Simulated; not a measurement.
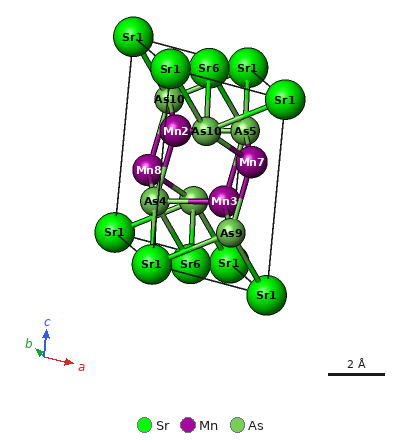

Fig. 1: The structure as given in the input (ball-and-stick view of the reduced cell, seen slightly off an axis; atoms are numbered from 1 in the order of the input). Near neighbours in the crystal (not all of them lie inside the picture): Sr has 6 As at 3.19 Å; Mn has 4 As at 2.63 to 2.65 Å; As has 4 Mn at 2.63 to 2.65 Å and 3 Sr at 3.19 Å.

# SrMn$_{2}$As$_{2}$: single-point calculation (part 1 of 2)

The run: single-point calculation of SrMn$_{2}$As$_{2}$ (P-3m1, 10 atoms in the cell). Method and program: DFT r2SCAN, scalar-relativistic, plane waves, PAW, spin-polarised.

Figures and captions count atoms from 1; the log counts them from 0 in places.

Input file:
```yaml
crystal:
  lattice:
    - [-2.1762525177, 3.7693799307, 7.3575429823]
    - [2.1762525177, -3.7693799307, 7.3575429823]
    - [2.1762525177, 3.7693799307, -7.3575429823]
  atoms:
    - { symbol: Sr, position: [0.0, 0.0, 0.0] }
    - { symbol: Mn, position: [0.6471499552, 0.3138166219, 0.3333333333], spin: 3.5 }
    - { symbol: Mn, position: [0.3528500448, 0.6861833781, 0.6666666667], spin: 3.5 }
    - { symbol: As, position: [0.4667903699, 0.1334570365, 0.3333333333] }
    - { symbol: As, position: [0.5332096301, 0.8665429635, 0.6666666667] }
    - { symbol: Sr, position: [0.5, 0.5, 0.0] }
    - { symbol: Mn, position: [1.1471499552, 0.8138166219, 0.3333333333], spin: 3.5 }
    - { symbol: Mn, position: [0.8528500448, 1.1861833781, 0.6666666667], spin: 3.5 }
    - { symbol: As, position: [0.9667903699, 0.6334570365, 0.3333333333] }
    - { symbol: As, position: [1.0332096301, 1.3665429635, 0.6666666667] }
basis:
  ecutwfc: 500
  ecutrho_ratio: 4
kpoints:
  mp_grid: { grid: [8, 8, 8] }
hamiltonian:
  xc: r2scan
scf:
  occupations: { method: gaussian, width: 0.05 }
  lower_state_search: "off"
output:
  forces: true
  stress: true
  eigenvalues: true
  populations: true
magnetization:
  spin_polarized: true
```

Command:
```bash
dft run input.yaml --threads 4 --pin off --max-ram 10240MiB --backend cpu --events-out ev --progress --plain --runs-dir out
```

Output:
```
basis.fft_grid_basis auto: the FFT boxes are laid along the combinations [[1, 0, 1], [0, 1, 1], [0, 0, 1]] of the cell's own vectors, 7.539, 4.353 and 8.549 Å long. The dense box has 60×32×64 points. Along the cell's own vectors, as sized, it would have 64×64×64, 2.13 times as many. Of the 8 symmetry operations that the crystal satisfies within crystal.symmetry.tolerance (time reversal apart; of a slab, those that keep its plane) the dense box along the cell's own vectors carries 8, and the one as laid loses 4 of those. basis.fft_grid_basis: typed keeps the cell's own vectors: state it where this run's energies or levels are differenced outside the engine with another run's, or held beside a run that keeps those vectors.
Engine: dft, x86_64-unknown-linux-gnu
Pseudopotentials: kind: paw
Pseudopotential: Sr, paw, valence charge 10, recommended cutoff 500 eV (meta_gga), Sr.paw
Pseudopotential: Mn, paw, valence charge 15, recommended cutoff 500 eV (meta_gga), Mn.paw
Pseudopotential: As, paw, valence charge 15, recommended cutoff 500 eV (meta_gga), As.paw
Functional definition: r2SCAN
  parameter k0 = 0.174
  parameter k1 = 0.065
  parameter a1 = 4.9479
  exchange = r2scan_x(k0 = k0, k1 = k1, a1 = a1)
  correlation = r2scan_c
Crystal: 10 atoms, lattice volume = 241.419 Å³
Basis set: ecut = 500 eV, 6109 PW (Γ), FFT grids on a1+a3, a2+a3, a3, exchange–correlation on 240×128×256 points (64 copies of the dense FFT grid, shifted against one another)
Bands: 93, of which v1, the nominal top of the filled ones, is band 70 counted from 1 (69 counted from 0)
Symmetry: 8 space group operations
Space group: P-3m1 (ITA 164), of the structure as read, at distance tolerance 6.2e-5 Å
Magnetic group: BNS 164.85 (UNI 1315), of the structure as read, at distance tolerance 6.2e-5 Å
k-points: 150 of 512
Non-local potential: Sr, projectors of the file, l = 0: 3, l = 1: 2, l = 2: 2
Non-local potential: Mn, projectors of the file, l = 0: 3, l = 1: 2, l = 2: 3, l = 3: 1
Non-local potential: As, projectors of the file, l = 0: 2, l = 1: 2, l = 2: 3, l = 3: 1
PAW form: soft (Blöchl's): semilocal exchange-correlation on the pseudo side does not see the compensation charge
PAW frozen core: Sr, regenerated for the run's functional (the file was generated under x = pbe(κ = 0.804, μ = 0.2195149727645171), c = pbe(β = 0.06672455060314922))
PAW frozen core: Mn, regenerated for the run's functional (the file was generated under x = pbe(κ = 0.804, μ = 0.2195149727645171), c = pbe(β = 0.06672455060314922))
PAW frozen core: As, regenerated for the run's functional (the file was generated under x = pbe(κ = 0.804, μ = 0.2195149727645171), c = pbe(β = 0.06672455060314922))
PAW one-centre angular grid: Sr, 302 points (default); XC on 160 Gauss nodes
PAW one-centre angular grid: Mn, 590 points (default); XC on 160 Gauss nodes
PAW one-centre angular grid: As, 590 points (default); XC on 160 Gauss nodes
Initial density: superposition of atomic densities (chi_scale 0.1, normalization cell, long waves kept (reshape's long-wave potential 0.09 eV rms))
Starting moments: Σ|m| = 14 μB on 4 of 10 sites
Initial wavefunctions: pseudopotential atomic-orbital guess
Functional: x = r2scan, c = r2scan; τ floored in thin density (d = 2e-4 eV/Å³)
SCF iter   1: F=-42185.470835 eV  HF=-42192.163147 eV  |F-HF|=6.69e0  |Δ(HF+E_count)|=         —  Δρ=6.87e-2 (↑6.87e-2 ↓2.21e-2)  dr2=1.02e1  dr2_τ=8.83e-2  dr2_m=3.56e0  M=16.965 μB ∫|m|=17.152 μB  β_m=0.30  ethr=3.10e-3  ⟨swp⟩=7.8  Hψ=125014  notcnv=0  defer=224
preconditioner: auto → Kerker (q_TF=auto, 2.491 Å⁻¹)  [metal: Δε(μ)=0.002 eV  Ē_g=6.777 eV  σ=0.050 eV  W_gap=0.02  n_scr=62 (ndim 8)  ℏωp=17.2 eV  f_vac=0.001  D(μ)=17.81/eV (n_scr^D=182)]
spin=Collinear: Kerker preconditioning applied to the charge; magnetization (m = ρ↑ − ρ↓) channel mixes plain (no charge-response kernel on spin).
SCF iter   2: F=-42189.584706 eV  HF=-42191.880656 eV  |F-HF|=2.30e0  |Δ(HF+E_count)|=   2.82e-1  Δρ=4.46e-2 (↑4.46e-2 ↓3.89e-2)  dr2=4.84e0  dr2_τ=6.00e-2  dr2_m=3.48e0  M=18.799 μB ∫|m|=18.815 μB  β_m=1.12  ethr=3.10e-3  ⟨swp⟩=2.5  Hψ=43900  notcnv=0  defer=3231
Mixer restart at iter 2: flushing history
spin-set hold released at iteration 2 (the charge has settled, or the pull on large starting moments outlasts its swing): the magnetisation degrees of freedom join the quasi-Newton model from the next iteration; the mixer history was flushed
SCF iter   3: F=-42190.395660 eV  HF=-42191.213338 eV  |F-HF|=8.18e-1  |Δ(HF+E_count)|=   6.67e-1  Δρ=1.11e-2 (↑1.04e-2 ↓1.11e-2)  dr2=3.68e0  dr2_τ=4.36e-3  dr2_m=4.94e-3  M=19.415 μB ∫|m|=19.467 μB  β_m=1.20  ethr=3.10e-3  ⟨swp⟩=2.2  Hψ=52231  notcnv=0  defer=3246  κ⁻¹=1.0e0(r=1)
SCF iter   4: F=-42191.116189 eV  HF=-42192.152972 eV  |F-HF|=1.04e0  |Δ(HF+E_count)|=   9.40e-1  Δρ=9.26e-3 (↑9.26e-3 ↓8.58e-3)  dr2=2.58e0  dr2_τ=2.34e-3  dr2_m=1.45e-2  M=19.587 μB ∫|m|=19.654 μB  β_m=1.20  ethr=2.63e-3  ⟨swp⟩=2.1  Hψ=31170  notcnv=0  defer=3271  κ⁻¹=3.4e-2(r=2)
SCF iter   5: F=-42192.521102 eV  HF=-42192.485867 eV  |F-HF|=3.52e-2  |Δ(HF+E_count)|=   3.33e-1  Δρ=5.39e-3 (↑4.30e-3 ↓5.39e-3)  dr2=2.40e-1  dr2_τ=2.93e-3  dr2_m=2.64e-2  M=19.887 μB ∫|m|=19.978 μB  β_m=1.20  ethr=1.84e-3  ⟨swp⟩=3.6  Hψ=55049  notcnv=0  defer=3245  κ⁻¹=3.2e-3(r=3)
SCF iter   6: F=-42192.587571 eV  HF=-42192.421126 eV  |F-HF|=1.66e-1  |Δ(HF+E_count)|=   6.47e-2  Δρ=2.96e-3 (↑2.96e-3 ↓2.94e-3)  dr2=1.22e-1  dr2_τ=7.53e-4  dr2_m=3.88e-4  M=19.853 μB ∫|m|=19.929 μB  β_m=1.20  ethr=1.72e-4  ⟨swp⟩=3.7  Hψ=46577  notcnv=0  defer=3092  κ⁻¹=3.2e-3(r=4)
SCF iter   7: F=-42192.620459 eV  HF=-42192.568088 eV  |F-HF|=5.24e-2  |Δ(HF+E_count)|=   1.47e-1  Δρ=2.20e-3 (↑1.94e-3 ↓2.20e-3)  dr2=4.63e-2  dr2_τ=5.67e-4  dr2_m=2.23e-4  M=19.816 μB ∫|m|=19.894 μB  β_m=1.20  ethr=8.74e-5  ⟨swp⟩=2.4  Hψ=51733  notcnv=0  defer=3092  κ⁻¹=1.2e-3(r=5)
SCF iter   8: F=-42192.636666 eV  HF=-42192.635528 eV  |F-HF|=1.14e-3  |Δ(HF+E_count)|=   6.74e-2  Δρ=9.81e-4 (↑8.95e-4 ↓9.81e-4)  dr2=1.07e-2  dr2_τ=9.90e-5  dr2_m=2.28e-4  M=19.765 μB ∫|m|=19.846 μB  β_m=1.20  ethr=3.31e-5  ⟨swp⟩=2.4  Hψ=51915  notcnv=0  defer=3084  κ⁻¹=3.6e-4(r=6)
SCF iter   9: F=-42192.636761 eV  HF=-42192.636961 eV  |F-HF|=2.00e-4  |Δ(HF+E_count)|=   1.43e-3  Δρ=7.53e-4 (↑6.37e-4 ↓7.53e-4)  dr2=7.52e-3  dr2_τ=4.47e-5  dr2_m=4.54e-5  M=19.765 μB ∫|m|=19.841 μB  β_m=1.20  ethr=7.65e-6  ⟨swp⟩=2.0  Hψ=38410  notcnv=0  defer=3080  κ⁻¹=9.2e-5(r=7)
SCF iter  10: F=-42192.638404 eV  HF=-42192.637815 eV  |F-HF|=5.88e-4  |Δ(HF+E_count)|=   8.54e-4  Δρ=2.99e-4 (↑2.99e-4 ↓2.54e-4)  dr2=9.31e-4  dr2_τ=8.55e-6  dr2_m=1.46e-5  M=19.775 μB ∫|m|=19.847 μB  β_m=1.20  ethr=5.37e-6  ⟨swp⟩=2.0  Hψ=35566  notcnv=0  defer=3080  κ⁻¹=3.0e-5(r=8)
SCF iter  11: F=-42192.638598 eV  HF=-42192.638398 eV  |F-HF|=2.00e-4  |Δ(HF+E_count)|=   5.83e-4  Δρ=2.21e-4 (↑2.11e-4 ↓2.21e-4)  dr2=3.36e-4  dr2_τ=2.33e-6  dr2_m=2.12e-6  M=19.780 μB ∫|m|=19.853 μB  β_m=1.20  ethr=6.65e-7  ⟨swp⟩=2.0  Hψ=40129  notcnv=0  defer=3080  κ⁻¹=2.4e-5(r=8)
SCF iter  12: F=-42192.638659 eV  HF=-42192.638606 eV  |F-HF|=5.32e-5  |Δ(HF+E_count)|=   2.08e-4  Δρ=1.18e-4 (↑1.18e-4 ↓1.13e-4)  dr2=1.13e-4  dr2_τ=8.24e-7  dr2_m=7.72e-7  M=19.780 μB ∫|m|=19.855 μB  β_m=1.20  ethr=2.40e-7  ⟨swp⟩=2.0  Hψ=40470  notcnv=0  defer=3080  κ⁻¹=1.2e-5(r=8)
SCF iter  13: F=-42192.638684 eV  HF=-42192.638674 eV  |F-HF|=1.00e-5  |Δ(HF+E_count)|=   6.81e-5  Δρ=5.18e-5 (↑4.30e-5 ↓5.18e-5)  dr2=1.87e-5  dr2_τ=2.33e-7  dr2_m=3.74e-7  M=19.780 μB ∫|m|=19.855 μB  β_m=1.20  ethr=8.10e-8  ⟨swp⟩=2.0  Hψ=41354  notcnv=0  defer=3080  κ⁻¹=4.9e-5(r=8)
SCF iter  14: F=-42192.638703 eV  HF=-42192.638692 eV  |F-HF|=1.09e-5  |Δ(HF+E_count)|=   1.77e-5  Δρ=3.75e-5 (↑3.71e-5 ↓3.75e-5)  dr2=9.87e-6  dr2_τ=1.00e-7  dr2_m=5.35e-8  M=19.780 μB ∫|m|=19.855 μB  β_m=1.20  ethr=1.33e-8  ⟨swp⟩=2.0  Hψ=35273  notcnv=0  defer=3080  κ⁻¹=2.3e-5(r=8)
SCF iter  15: F=-42192.638706 eV  HF=-42192.638706 eV  |F-HF|=2.55e-7  |Δ(HF+E_count)|=   1.40e-5  Δρ=1.60e-5 (↑1.60e-5 ↓1.32e-5)  dr2=1.93e-6  dr2_τ=1.88e-8  dr2_m=6.63e-8  M=19.780 μB ∫|m|=19.854 μB  β_m=1.20  ethr=7.05e-9  ⟨swp⟩=2.0  Hψ=45893  notcnv=0  defer=3080  κ⁻¹=7.0e-6(r=8)
SCF iter  16: F=-42192.638706 eV  HF=-42192.638707 eV  |F-HF|=3.76e-7  |Δ(HF+E_count)|=   8.77e-7  Δρ=9.45e-6 (↑8.80e-6 ↓9.45e-6)  dr2=8.65e-7  dr2_τ=7.64e-9  dr2_m=3.93e-9  M=19.780 μB ∫|m|=19.854 μB  β_m=1.20  ethr=1.38e-9  ⟨swp⟩=2.0  Hψ=45865  notcnv=0  defer=3080  κ⁻¹=4.2e-5(r=8)
SCF iter  17: F=-42192.638706 eV  HF=-42192.638706 eV  |F-HF|=3.68e-7  |Δ(HF+E_count)|=   5.79e-7  Δρ=6.64e-6 (↑6.51e-6 ↓6.64e-6)  dr2=4.31e-7  dr2_τ=3.48e-9  dr2_m=1.87e-9  M=19.780 μB ∫|m|=19.854 μB  β_m=1.20  ethr=6.18e-10  ⟨swp⟩=2.0  Hψ=32064  notcnv=0  defer=3080  κ⁻¹=1.4e-5(r=8)
SCF iter  18: F=-42192.638707 eV  HF=-42192.638706 eV  |F-HF|=3.97e-7  |Δ(HF+E_count)|=   9.11e-8  Δρ=5.03e-6 (↑5.03e-6 ↓4.58e-6)  dr2=2.00e-7  dr2_τ=1.32e-9  dr2_m=4.82e-9  M=19.780 μB ∫|m|=19.854 μB  β_m=1.20  ethr=3.08e-10  ⟨swp⟩=2.0  Hψ=45876  notcnv=0  defer=3080  κ⁻¹=4.2e-5(r=8)
SCF iter  19: F=-42192.638707 eV  HF=-42192.638707 eV  |F-HF|=1.47e-7  |Δ(HF+E_count)|=   3.14e-7  Δρ=3.56e-6 (↑3.56e-6 ↓3.25e-6)  dr2=8.42e-8  dr2_τ=1.01e-9  dr2_m=1.04e-9  M=19.780 μB ∫|m|=19.854 μB  β_m=1.20  ethr=7.14e-11  ⟨swp⟩=12.5  Hψ=130513  notcnv=0  κ⁻¹=7.3e-5(r=8)
SCF iter  20: F=-42192.638707 eV  HF=-42192.638707 eV  |F-HF|=1.56e-8  |Δ(HF+E_count)|=   1.83e-7  Δρ=1.67e-6 (↑1.36e-6 ↓1.67e-6)  dr2=2.04e-8  dr2_τ=3.02e-10  dr2_m=6.87e-10  M=19.780 μB ∫|m|=19.854 μB  ethr=6.01e-11  ⟨swp⟩=4.1  Hψ=87354  notcnv=0
SCF 1 converged in 20 iterations: F = -42192.638707 eV  dr2 = 2.04e-8
  greatest PAW one-centre occupation: 1.005 electrons in one spin orbital (limit 2), on the Mn atom at site 7 (counted from 0), in its partial waves of l = 1
```

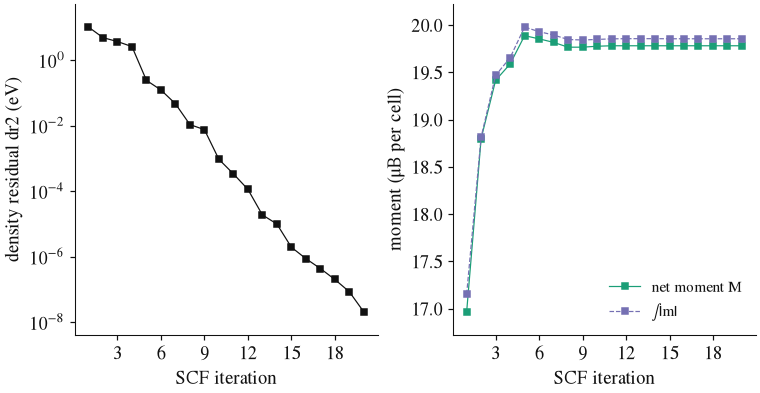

Fig. 2: Convergence of the self-consistent field: density residual dr2 and magnetic moment against the SCF iteration. The residual falls at every step. The net moment goes from 17.0 to 19.8 μB per cell.

```
this state was not tested for a lower state beside it, because the mixer in use, unlike msr1, does not test its closes by its own steps (another_mixer; see scf.mixing.algorithm and scf.lower_state_search)
SCF converged after 20 iterations
Magnetization: 19.7796 μB (79.8898 up, 60.1102 down)
Absolute magnetization: 19.8591 μB (∫|ρ↑−ρ↓|, with the PAW one-centre terms)
Spin contamination: 0.1487 ħ² per cell (⟨S²⟩ above its minimum at these occupations)
Per-site moments (μB) at R_I (Å): [(0.061728281711113935, 1.3155712082650928), (4.35235700216352, 1.084862849276498), (4.352357002163519, 1.0848628492764985), (0.03446037198864579, 1.0848628492764985), (0.03446037198864673, 1.084862849276498), (0.061728281711113935, 1.3155712082650928), (4.352357002163519, 1.0848628492764978), (4.352357002163519, 1.0848628492764982), (0.03446037198864717, 1.0848628492764982), (0.03446037198864631, 1.0848628492764978)]
Free energy (F): -42192.638707 eV
Harris-Foulkes:  -42192.638707 eV  (|F-HF|=1.56e-8)
Internal energy: -42192.635937 eV  (E = F + TS)
E sigma→0 (E₀):  -42192.637322 eV
Entropy (-TS):   -0.002770 eV (-0.277 meV/atom)
Fermi energy:    9.681119 eV
```

The r2SCAN single point behind this (10 atoms in its input) took 3.4 min (wall time) on 4 threads of Intel Xeon 6975P-C (Granite Rapids), with a peak memory of 5.1 GiB. The host was shared, so the time is rough. The program was a development build.
